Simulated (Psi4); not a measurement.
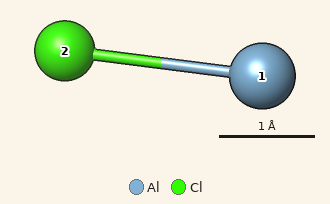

*The starting structure (ball-and-stick view, seen at a tilt; atoms are numbered from 1 in the order of the input). Sticks mark near contacts.*

Bond lengths as drawn: Al–Cl 2.13 Å.

Molecular dynamics of AlCl (part 1 of 2)

AlCl (aluminium monochloride), SMILES [Al][Cl], computed with r2SCAN/cc-pVDZ, RKS, dispersion D4 (Psi4 1.11).

The program's output:
```
gradient() will perform analytic gradient computation.

   => Loading Basis Set <=

    Name: CC-PVDZ
    Role: ORBITAL
    Keyword: BASIS

   => R2SCAN-D4(BJ,EEQ)ATM: Empirical Dispersion <=

        a1 =       0.515592
        a2 =       5.773429
       alp =      16.000000
        s6 =       1.000000
        s8 =       0.601875
        s9 =       1.000000
        ga =       3.000000
        gc =       2.000000
        wf =       6.000000

         ---------------------------------------------------------
                                   SCF
                              RKS Reference
                        1 Threads,   1525 MiB Core
         ---------------------------------------------------------

  ==> Geometry <==

    Molecular point group: c1
    Full point group: C_inf_v

    Geometry (in Angstrom), charge = 0, multiplicity = 1:

       Center              X                  Y                   Z               Mass
    ------------   -----------------  -----------------  -----------------  -----------------
         AL           0.009633468620     0.009868190087    -1.217262203899    26.981538530000
         CL          -0.007433066424    -0.007614174633     0.939224610950    34.968852682000

  Running in c1 symmetry.

  Rotational constants: A = ************  B =      0.23798  C =      0.23798 [cm^-1]
  Rotational constants: A = ************  B =   7134.50432  C =   7134.50432 [MHz]
  Nuclear repulsion =   54.227393426075622

  Charge       = 0
  Multiplicity = 1
  Electrons    = 30
  Nalpha       = 15
  Nbeta        = 15

  ==> Algorithm <==

  SCF Algorithm Type is DF.
  DIIS enabled.
  MOM disabled.
  Fractional occupation disabled.
  Guess Type is SAD.
  Energy threshold   = 1.00e-08
  Density threshold  = 1.00e-08
  Integral threshold = 1.00e-12

  ==> Primary Basis <==

  Basis Set: CC-PVDZ
    Blend: CC-PVDZ
    Number of shells: 16
    Number of basis functions: 36
    Number of Cartesian functions: 38
    Spherical Harmonics?: true
    Max angular momentum: 2

  ==> DFT Potential <==

   => LibXC <=

    Version 7.1.2

   => Composite Functional: R2SCAN-D4BJEEQATM <=

    r2SCAN Meta-GGA XC Functional  (0.1021/acs.jpclett.0c02405)

    Deriv               =              1
    GGA                 =           TRUE
    Meta                =           TRUE

    Exchange Hybrid     =          FALSE
    MP2 Hybrid          =          FALSE

   => Exchange Functionals <=

    1.0000   XC_MGGA_X_R2SCAN

   => Correlation Functionals <=

    1.0000   XC_MGGA_C_R2SCAN

   => LibXC Density Thresholds  <==

    XC_MGGA_C_R2SCAN:  1.00E-15
    XC_MGGA_X_R2SCAN:  1.00E-11

   => Molecular Quadrature <=

    Radial Scheme          =       TREUTLER
    Pruning Scheme         =           NONE
    Nuclear Scheme         =       TREUTLER

    Blocking Scheme        =         OCTREE
    BS radius alpha        =              1
    Pruning alpha          =              1
    Radial Points          =             75
    Spherical Points       =            302
    Total Points           =          42654
    Total Blocks           =            409
    Max Points             =            253
    Max Functions          =             36
    Weights Tolerance      =       1.00E-15

   => Loading Basis Set <=

    Name: (CC-PVDZ AUX)
    Role: JKFIT
    Keyword: DF_BASIS_SCF

  ==> Integral Setup <==

  DFHelper Memory: AOs need 0.003 GiB; user supplied 1.013 GiB.
  SCF_SUBTYPE=INCORE selected. In-core MEM_DF algorithm will be used.
  Using in-core AOs.

  ==> MemDFJK: Density-Fitted J/K Matrices <==

    J tasked:                   Yes
    K tasked:                    No
    wK tasked:                   No
    Memory [MiB]:              1036
    Algorithm:                 Core
    Schwarz Cutoff:           1E-12
    Mask sparsity (%):       0.0000
    Fitting Condition:        1E-10

   => Auxiliary Basis Set <=

  Basis Set: (CC-PVDZ AUX)
    Blend: CC-PVDZ-JKFIT
    Number of shells: 72
    Number of basis functions: 224
    Number of Cartesian functions: 260
    Spherical Harmonics?: true
    Max angular momentum: 3

  Cached 100.0% of DFT collocation blocks in 0.105 [GiB].

  Minimum eigenvalue in the overlap matrix is 3.1283389235E-02.
  Reciprocal condition number of the overlap matrix is 1.1082122357E-02.
    Using symmetric orthogonalization.

  ==> Pre-Iterations <==

  SCF Guess: Superposition of Atomic Densities via on-the-fly atomic UHF (no occupation information).

   -------------------------
    Irrep   Nso     Nmo
   -------------------------
     A         36      36
   -------------------------
    Total      36      36
   -------------------------

  ==> Iterations <==

                           Total Energy        Delta E     RMS |[F,P]|

   @DF-RKS iter SAD:  -702.31755789822557   -7.02318e+02   0.00000e+00
   @DF-RKS iter   1:  -702.58601085929217   -2.68453e-01   6.90793e-03 DIIS/ADIIS
   @DF-RKS iter   2:  -702.54809777498178    3.79131e-02   9.31499e-03 DIIS/ADIIS
   @DF-RKS iter   3:  -702.61999564721930   -7.18979e-02   1.66474e-03 DIIS/ADIIS
   @DF-RKS iter   4:  -702.62286130024188   -2.86565e-03   2.62842e-04 DIIS/ADIIS
   @DF-RKS iter   5:  -702.62291352248621   -5.22222e-05   4.98350e-05 DIIS
   @DF-RKS iter   6:  -702.62291684552656   -3.32304e-06   2.20965e-06 DIIS
   @DF-RKS iter   7:  -702.62291685662865   -1.11021e-08   4.53171e-07 DIIS
   @DF-RKS iter   8:  -702.62291685698688   -3.58227e-10   9.37433e-08 DIIS
   @DF-RKS iter   9:  -702.62291685699563   -8.75389e-12   2.30190e-09 DIIS
  Energy and wave function converged.

  ==> Post-Iterations <==

   Electrons on quadrature grid:
      Ntotal   =   30.0000042721 ; deviation = 4.272e-06

    Orbital Energies [Eh]
    ---------------------

    Doubly Occupied:

       1A   -101.186746     2A    -55.817132     3A     -9.351003
       4A     -7.090842     5A     -7.088665     6A     -7.088665
       7A     -4.104351     8A     -2.643495     9A     -2.643495
      10A     -2.639686    11A     -0.764219    12A     -0.378947
      13A     -0.301875    14A     -0.301875    15A     -0.229593

    Virtual:

      16A     -0.082034    17A     -0.082034    18A      0.014023
      19A      0.166652    20A      0.216699    21A      0.216699
      22A      0.228213    23A      0.245563    24A      0.245566
      25A      0.270558    26A      0.270558    27A      0.340255
      28A      0.596277    29A      0.596277    30A      0.639663
      31A      0.722403    32A      0.722419    33A      0.784688
      34A      0.834981    35A      0.834981    36A      1.210033

    Final Occupation by Irrep:
              A
    DOCC [    15 ]
    NA   [    15 ]
    NB   [    15 ]

  @DF-RKS Final Energy:  -702.62291685699563

   => Energetics <=

    Nuclear Repulsion Energy =             54.2273934260756221
    One-Electron Energy =               -1080.7248322987356914
    Two-Electron Energy =                 370.6920928973276546
    DFT Exchange-Correlation Energy =     -46.8172901961511627
    Empirical Dispersion Energy =          -0.0002806855121658
    VV10 Nonlocal Energy =                  0.0000000000000000
    Total Energy =                       -702.6229168569956300

Computation Completed

Properties will be evaluated at   0.000000,   0.000000,   0.000000 [a0]

Properties computed using the SCF density matrix

 Multipole Moments:

 ------------------------------------------------------------------------------------
     Multipole            Electronic (a.u.)      Nuclear  (a.u.)        Total (a.u.)
 ------------------------------------------------------------------------------------

 L = 1.  Multiply by 2.5417464519 to convert [e a0] to [Debye]
 Dipole X            :          0.0065814           -0.0021298            0.0044516
 Dipole Y            :          0.0067417           -0.0021817            0.0045600
 Dipole Z            :         -0.8316065            0.2691154           -0.5624911
 Magnitude           :                                                    0.5625272

 ------------------------------------------------------------------------------------

	total time  =          2 seconds =       0.03 minutes

         ------------------------------------------------------------
                                   SCF GRAD
         ------------------------------------------------------------

  ==> Geometry <==

    Molecular point group: c1
    Full point group: C_inf_v

    Geometry (in Angstrom), charge = 0, multiplicity = 1:

       Center              X                  Y                   Z               Mass
    ------------   -----------------  -----------------  -----------------  -----------------
         AL           0.009633468620     0.009868190087    -1.217262203899    26.981538530000
         CL          -0.007433066424    -0.007614174633     0.939224610950    34.968852682000

  Nuclear repulsion =   54.227393426075622

  ==> Basis Set <==

  Basis Set: CC-PVDZ
    Blend: CC-PVDZ
    Number of shells: 16
    Number of basis functions: 36
    Number of Cartesian functions: 38
    Spherical Harmonics?: true
    Max angular momentum: 2

  ==> DFJKGrad: Density-Fitted SCF Gradients <==

    Gradient:                    1
    J tasked:                  Yes
    K tasked:                   No
    wK tasked:                  No
    Integrals threads:           1
    Memory [MiB]:             1144
    Schwarz Cutoff:          1E-12
    Fitting Condition:       1E-10

   => Auxiliary Basis Set <=

  Basis Set: (CC-PVDZ AUX)
    Blend: CC-PVDZ-JKFIT
    Number of shells: 72
    Number of basis functions: 224
    Number of Cartesian functions: 260
    Spherical Harmonics?: true
    Max angular momentum: 3

  ==> DFT Potential <==

   => LibXC <=

    Version 7.1.2

   => Composite Functional: R2SCAN-D4BJEEQATM <=

    r2SCAN Meta-GGA XC Functional  (0.1021/acs.jpclett.0c02405)

    Deriv               =              1
    GGA                 =           TRUE
    Meta                =           TRUE

    Exchange Hybrid     =          FALSE
    MP2 Hybrid          =          FALSE

   => Exchange Functionals <=

    1.0000   XC_MGGA_X_R2SCAN

   => Correlation Functionals <=

    1.0000   XC_MGGA_C_R2SCAN

   => LibXC Density Thresholds  <==

    XC_MGGA_C_R2SCAN:  1.00E-15
    XC_MGGA_X_R2SCAN:  1.00E-11

   => Molecular Quadrature <=

    Radial Scheme          =       TREUTLER
    Pruning Scheme         =           NONE
    Nuclear Scheme         =       TREUTLER

    Blocking Scheme        =         OCTREE
    BS radius alpha        =              1
    Pruning alpha          =              1
    Radial Points          =             75
    Spherical Points       =            302
    Total Points           =          42654
    Total Blocks           =            409
    Max Points             =            253
    Max Functions          =             36
    Weights Tolerance      =       1.00E-15

  -Total Gradient:
     Atom            X                  Y                   Z
    ------   -----------------  -----------------  -----------------
       1       -0.000051348206    -0.000052599316     0.006488237370
       2        0.000057107688     0.000058499129    -0.007215991781

	total time  =          1 seconds =       0.02 minutes
```

Standard output:
```
step   0  Epot  -19119.329202  Ekin  0.005017  Etot  -19119.324185 eV  T    19.4 K
step   1  Epot  -19119.329325  Ekin  0.005139  Etot  -19119.324186 eV  T    19.9 K
step   2  Epot  -19119.329468  Ekin  0.005282  Etot  -19119.324186 eV  T    20.4 K
step   3  Epot  -19119.329631  Ekin  0.005444  Etot  -19119.324187 eV  T    21.1 K
step   4  Epot  -19119.329813  Ekin  0.005625  Etot  -19119.324188 eV  T    21.8 K
step   5  Epot  -19119.330014  Ekin  0.005825  Etot  -19119.324189 eV  T    22.5 K
step   6  Epot  -19119.330234  Ekin  0.006044  Etot  -19119.324190 eV  T    23.4 K
step   7  Epot  -19119.330472  Ekin  0.006281  Etot  -19119.324191 eV  T    24.3 K
step   8  Epot  -19119.330727  Ekin  0.006535  Etot  -19119.324192 eV  T    25.3 K
step   9  Epot  -19119.330999  Ekin  0.006806  Etot  -19119.324193 eV  T    26.3 K
step  10  Epot  -19119.331288  Ekin  0.007093  Etot  -19119.324195 eV  T    27.4 K
step  11  Epot  -19119.331592  Ekin  0.007396  Etot  -19119.324196 eV  T    28.6 K
step  12  Epot  -19119.331910  Ekin  0.007713  Etot  -19119.324197 eV  T    29.8 K
step  13  Epot  -19119.332244  Ekin  0.008045  Etot  -19119.324199 eV  T    31.1 K
step  14  Epot  -19119.332590  Ekin  0.008389  Etot  -19119.324200 eV  T    32.5 K
step  15  Epot  -19119.332949  Ekin  0.008747  Etot  -19119.324202 eV  T    33.8 K
step  16  Epot  -19119.333320  Ekin  0.009116  Etot  -19119.324204 eV  T    35.3 K
step  17  Epot  -19119.333702  Ekin  0.009496  Etot  -19119.324205 eV  T    36.7 K
step  18  Epot  -19119.334094  Ekin  0.009886  Etot  -19119.324207 eV  T    38.2 K
step  19  Epot  -19119.334495  Ekin  0.010286  Etot  -19119.324209 eV  T    39.8 K
step  20  Epot  -19119.334904  Ekin  0.010693  Etot  -19119.324211 eV  T    41.4 K
step  21  Epot  -19119.335321  Ekin  0.011108  Etot  -19119.324213 eV  T    43.0 K
step  22  Epot  -19119.335744  Ekin  0.011529  Etot  -19119.324215 eV  T    44.6 K
step  23  Epot  -19119.336173  Ekin  0.011956  Etot  -19119.324217 eV  T    46.2 K
step  24  Epot  -19119.336607  Ekin  0.012388  Etot  -19119.324219 eV  T    47.9 K
step  25  Epot  -19119.337044  Ekin  0.012823  Etot  -19119.324221 eV  T    49.6 K
step  26  Epot  -19119.337484  Ekin  0.013260  Etot  -19119.324224 eV  T    51.3 K
step  27  Epot  -19119.337926  Ekin  0.013700  Etot  -19119.324226 eV  T    53.0 K
step  28  Epot  -19119.338369  Ekin  0.014140  Etot  -19119.324228 eV  T    54.7 K
step  29  Epot  -19119.338811  Ekin  0.014580  Etot  -19119.324231 eV  T    56.4 K
step  30  Epot  -19119.339253  Ekin  0.015019  Etot  -19119.324233 eV  T    58.1 K
step  31  Epot  -19119.339693  Ekin  0.015457  Etot  -19119.324236 eV  T    59.8 K
step  32  Epot  -19119.340130  Ekin  0.015891  Etot  -19119.324239 eV  T    61.5 K
step  33  Epot  -19119.340563  Ekin  0.016321  Etot  -19119.324242 eV  T    63.1 K
step  34  Epot  -19119.340992  Ekin  0.016747  Etot  -19119.324245 eV  T    64.8 K
step  35  Epot  -19119.341415  Ekin  0.017167  Etot  -19119.324248 eV  T    66.4 K
step  36  Epot  -19119.341832  Ekin  0.017581  Etot  -19119.324251 eV  T    68.0 K
step  37  Epot  -19119.342242  Ekin  0.017987  Etot  -19119.324254 eV  T    69.6 K
step  38  Epot  -19119.342643  Ekin  0.018386  Etot  -19119.324258 eV  T    71.1 K
step  39  Epot  -19119.343037  Ekin  0.018775  Etot  -19119.324261 eV  T    72.6 K
step  40  Epot  -19119.343420  Ekin  0.019155  Etot  -19119.324265 eV  T    74.1 K
```

Time and hardware: the Psi4 run behind this (2 atoms in its input) needed 1.7 min of wall time on one thread of Intel Xeon Platinum 8488C (Sapphire Rapids). The host was shared with other jobs.
